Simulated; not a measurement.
**Run report: Cu3Ni2, single-point calculation**

The run: single-point calculation of Cu3Ni2 (5 atoms in the cell). Method and program: DFT, PBE, plane waves, PAW.

The structure was made by a generator, so it may or may not be a known phase.

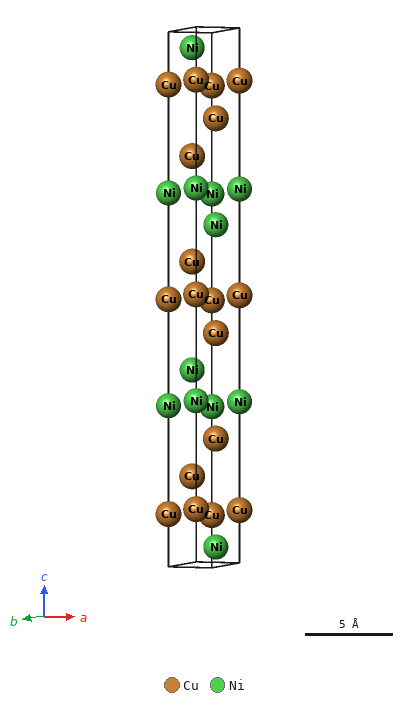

**Figure 1.** The structure as given in the input (spheres-only view of the cell 3 times as large as that of the calculation, set on its symmetry axes, seen at an oblique angle). An atom can appear more than once, as a periodic image.

Input:
```yaml
crystal:
  lattice:
    - [1.2633362042, 0.7293874976, 10.3742385]
    - [-1.2633362042, 0.7293874976, 10.3742385]
    - [0.0, -1.4587749951, 10.3742385]
  atoms:
    - { symbol: Cu, position: [0.098582, 0.098582, 0.098582] }
    - { symbol: Cu, position: [0.901418, 0.901418, 0.901418] }
    - { symbol: Cu, position: [0.5, 0.5, 0.5] }
    - { symbol: Ni, position: [0.69881, 0.69881, 0.69881], spin: 0.49 }
    - { symbol: Ni, position: [0.30119, 0.30119, 0.30119], spin: 0.49 }
basis:
  ecutwfc: 420
kpoints:
  mp_grid: { grid: [0, 18, 18] }
hamiltonian:
  xc: pbe
scf:
  occupations: { method: gaussian, width: 0.1 }
  max_iter: 60
output:
  forces: true
  eigenvalues: true
  stress: true
magnetization:
  spin_polarized: true
```

Machine: 4 threads of Arm Neoverse V2, 24 GiB of memory available, shared host.

Launch command:
```bash
dft run input.yaml --threads 4 --pin off --max-ram 8192MiB --backend cpu --events-out ev --progress --plain --runs-dir out
```

Output:
```
Error: invalid value for `kpoints.mp_grid.grid`: each dimension must be in 1..=255
```

What the run reported:

```tsv
quantity	value
outcome	refused by the program
space group (tolerance 0.01 Å)	R-3m (166)
```

What went wrong:

This input holds a deliberate fault: a mesh with a zero or a mesh and a spacing (`kpoints.mp_grid.grid`). The program refused the input: “invalid value for `kpoints.mp_grid.grid`: each dimension must be in 1..=255”

The run behind this (5 atoms in its input) lasted 0.05 s of wall time on 4 threads of Arm Neoverse V2. The machine was shared, and the program was a development build.
